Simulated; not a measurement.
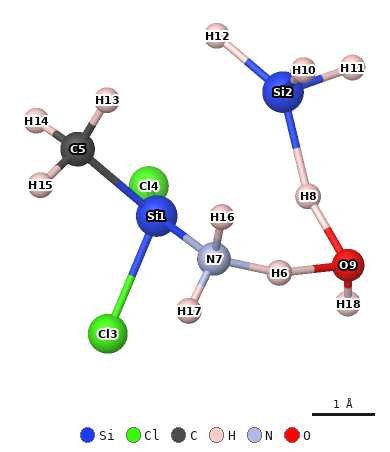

Starting structure of CH$_{11}$Cl$_{2}$NOSi$_{2}$. Style: ball-and-stick. Shown from a free direction.

The reaction that was planned forms Si1–N7, H6–O9, Si2–H8 and breaks Si1–Si2, H6–N7, H8–O9 (atoms numbered from 1 in input order).

Theory: RKS PBE0-D4/def2-SVP.

Input
```yaml
crystal:
  periodic: [false, false, false]
  atoms:
    - {symbol: Si, position_ang: [-1.027400, -0.136500, 0.235900]}
    - {symbol: Si, position_ang: [0.997000, 0.328000, -1.750300]}
    - {symbol: Cl, position_ang: [-2.195500, -1.280600, 1.535700]}
    - {symbol: Cl, position_ang: [-2.214200, -0.603200, -1.456400]}
    - {symbol: C, position_ang: [-1.319300, 1.707900, 0.602000]}
    - {symbol: H, position_ang: [1.023000, -1.331500, 0.932900]}
    - {symbol: N, position_ang: [0.464200, -0.448500, 1.437600]}
    - {symbol: H, position_ang: [0.947000, -1.166100, -0.856200]}
    - {symbol: O, position_ang: [1.490500, -2.139300, -0.065600]}
    - {symbol: H, position_ang: [2.131900, 1.031500, -1.125700]}
    - {symbol: H, position_ang: [1.483400, -0.310700, -2.977800]}
    - {symbol: H, position_ang: [0.108100, 1.390200, -2.224700]}
    - {symbol: H, position_ang: [-0.458800, 2.307500, 0.326600]}
    - {symbol: H, position_ang: [-2.169500, 2.080500, 0.042500]}
    - {symbol: H, position_ang: [-1.521100, 1.874000, 1.656300]}
    - {symbol: H, position_ang: [1.127300, 0.318200, 1.478800]}
    - {symbol: H, position_ang: [0.191100, -0.704400, 2.381900]}
    - {symbol: H, position_ang: [0.942400, -2.916900, -0.173700]}
basis:
  gaussian: {orbitals: def2-SVP}
hamiltonian: {xc: pbe0, dispersion: d4}
relax: {f_tol: 0.04, max_steps: 150, escape_saddle: false, constraints: [{distance: [0, 6]}, {distance: [5, 8]}, {distance: [1, 7]}, {distance: [0, 1]}, {distance: [5, 6]}, {distance: [7, 8]}]}
```

Run as
```bash
dft run in.yaml --threads 4 --pin off --events-out ev --progress --plain --max-ram 66560MiB --backend cuda --devices 0, --max-vram 37GiB
```

Question: Where does the constrained relaxation end?

Answer: The atom that moves furthest after the best rigid fit is Cl4 (1.01 Å). Largest moves by element: Cl 1.01 Å, H 0.68 Å, N 0.32 Å, Si 0.28 Å, O 0.27 Å, C 0.27 Å. Near-neighbour distances that change, for instance: Si1–Cl3 2.089 → 2.137 Å, Si1–Cl4 2.119 → 2.078 Å, Si1–C5 1.903 → 1.866 Å, Si2–H12 1.464 → 1.499 Å. Bond angles that change, for instance: Cl4–Si1–N7 152.8° → 117.2°, C5–Si1–N7 98.9° → 117.1°, Cl4–Si1–C5 106.3° → 122.4°. After 16 accepted moves (18 points after the start) the energy has fallen by 0.370 eV. Largest force component left free by the constraints: 1.1 eV/Å at the start, 0.018 eV/Å at the end. The line search rejected the trial steps at points 12, 17 of the run, counted from 0. The run took about 40 s of wall time on a shared GPU.

The structure at the end:

```xyz
18

Si   -0.9871   -0.0944    0.4501
Si    0.9336    0.5445   -1.5899
Cl   -2.3629   -0.5456    2.0216
Cl   -1.8087   -1.3805   -0.9601
C    -1.2016    1.7573    0.3599
H     0.9391   -1.6053    0.8330
N     0.5021   -0.7623    1.5001
H     0.9406   -1.0121   -0.8081
O     1.3856   -2.2048   -0.3112
H     1.7916    1.5787   -0.9090
H     1.7565   -0.0081   -2.7176
H    -0.1923    1.2845   -2.2480
H    -0.2991    2.3106    0.0682
H    -1.9880    1.9665   -0.3814
H    -1.5505    2.0977    1.3455
H     1.2307   -0.0519    1.5977
H     0.1730   -1.0522    2.4229
H     0.7372   -2.8224   -0.6738
```

The end point in the same view:

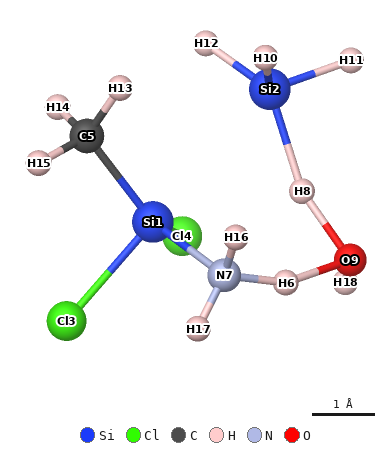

Hardware: one NVIDIA H100 GPU, with 4 threads of AMD EPYC 7R13. The host and GPU were shared with other jobs. The program was a development build.
